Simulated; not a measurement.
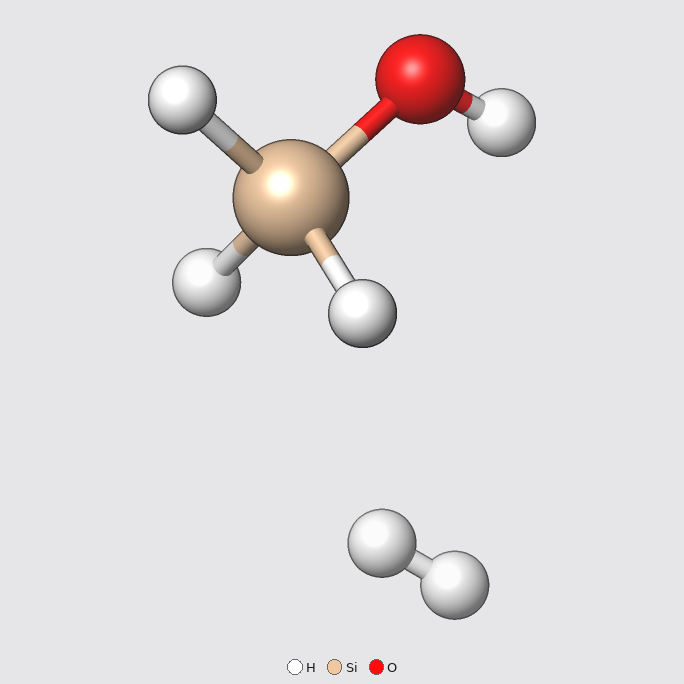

The geometry was computed by an optimisation with PBE0-D4/def2-TZVP. Level of theory: RKS PBE0-D4/def2-TZVP.

What does the calculation give?

The species is H6OSi (`O[SiH3].[H][H]`).
- dipole moment: 1.34 D
- harmonic zero-point energy: 129.6 kJ/mol
- dispersion correction: −6.5 kJ/mol

Timing: the PBE0-D4/def2-TZVP vibrational analysis behind this (8 atoms in its input) needed 35 s (wall time) on 2 threads of Arm Neoverse V1. The host was shared, so the time is rough. The program was a development build.
